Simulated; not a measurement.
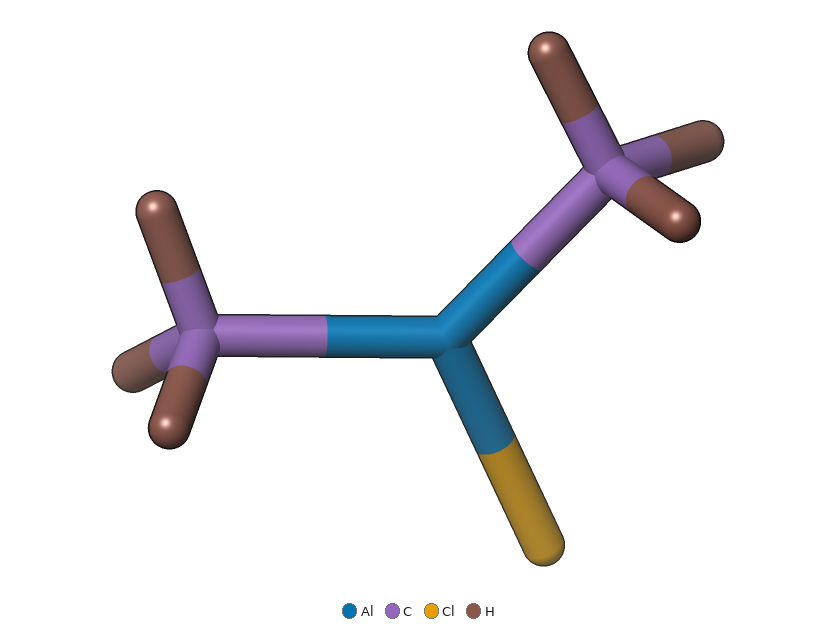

Computed geometry: PBE0-D4/def2-TZVP optimisation. Level of theory: RKS PBE0-D4/def2-TZVP.

Predict the main results.

The species is C₂H₆AlCl.
- dipole moment: 2.07 D
- harmonic zero-point energy: 189.8 kJ/mol
- dispersion correction: −14.7 kJ/mol

Time and hardware: the PBE0-D4/def2-TZVP vibrational analysis behind this (10 atoms in its input) needed 35 s of wall time on 8 threads of Intel Xeon 6975P-C. The host was shared with other jobs. The program was a development build.
